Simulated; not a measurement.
## Electronic structure of CH5FO4W in real space

| atom | x (Å) | y (Å) | z (Å) |
| --- | --- | --- | --- |
| C | 0.2607 | -1.0131 | 1.8120 |
| F | 0.2141 | 1.4902 | -2.2036 |
| O | -0.4814 | -0.6700 | 0.6851 |
| O | -2.1598 | 0.6002 | -1.1232 |
| O | 0.1690 | -1.0205 | -1.9208 |
| O | 0.1933 | 1.7774 | 0.2652 |
| W | -0.5083 | 0.3790 | -0.8338 |
| H | -0.4044 | -1.4529 | 2.5703 |
| H | 1.0410 | -1.7459 | 1.5480 |
| H | 0.7392 | -0.1079 | 2.2241 |
| H | 0.4778 | -0.8599 | -2.8203 |
| H | 0.5359 | 2.5681 | -0.1690 |

Geometry: PBE0-D4/def2-SVP; core potentials replace the inner electrons of W.

Method: isolated molecule in a Gaussian basis; Kohn-Sham density functional theory, functional PBE0.

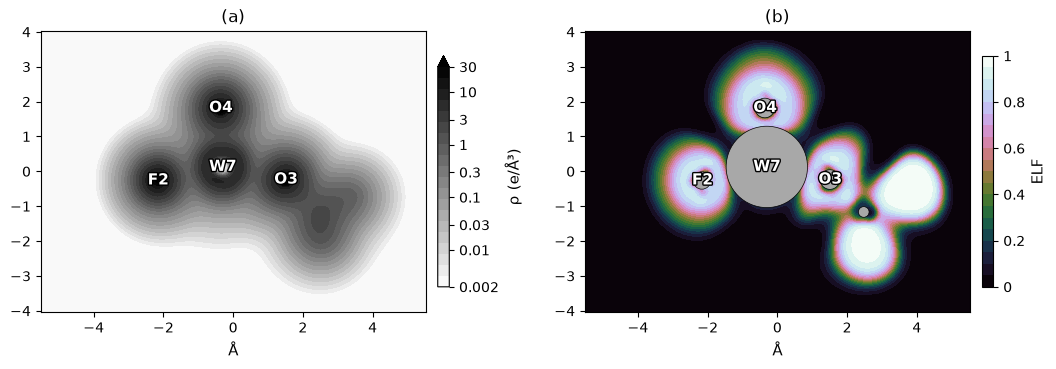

Figure 1. (a) electron density; (b) electron localisation function on the plane of atoms O3, W7 and O4. Grey discs cover the atomic cores in the ELF map.

What do the fields say about this system?

- The section cuts through F, O and W sites.
- W–O (1.69 Å): ρ is about 1.9 e/Å³ halfway; the ELF peaks at about 0.80 in the valence shell of O, 0.5 Å from its nucleus, and drops to about 0.40 between the two atoms.
- W–F (1.91 Å): ρ at the midpoint is about 0.97 e/Å³; the ELF peaks at about 0.85 in the valence shell of F, 0.5 Å from its nucleus, and drops to about 0.20 between the two atoms.
- W–O (1.85 Å): ρ at the midpoint is about 1.2 e/Å³; the ELF peaks at about 0.80 in the valence shell of O, 0.6 Å from its nucleus, and drops to about 0.25 between the two atoms.

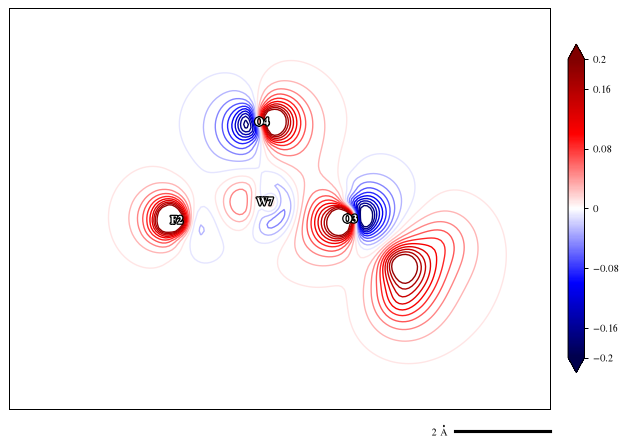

Figure 2. The HOMO−1 on the plane of atoms O3, W7 and O4 (values in Å⁻³ᐟ²; the overall sign is arbitrary).

Where does this orbital lie, and at what energy?

Its weight (Hirshfeld) is mainly on O3 (about 20 %), O6 (about 20 %), O4 (about 20 %), O5 (about 15 %) and W7 (about 5 %); largely a combination of lone pairs on O3, O6, O4 and O5. Its energy is −9.36 eV.

The run behind this (12 atoms in its input) took 12 s of wall time on 2 threads of Arm Neoverse V2. Launch command: `dft run input.yaml --threads 2 --pin off --max-ram 6090MiB --events-out events.jsonl --progress --plain --runs-dir runs`. The host was shared, and the program was a development build.
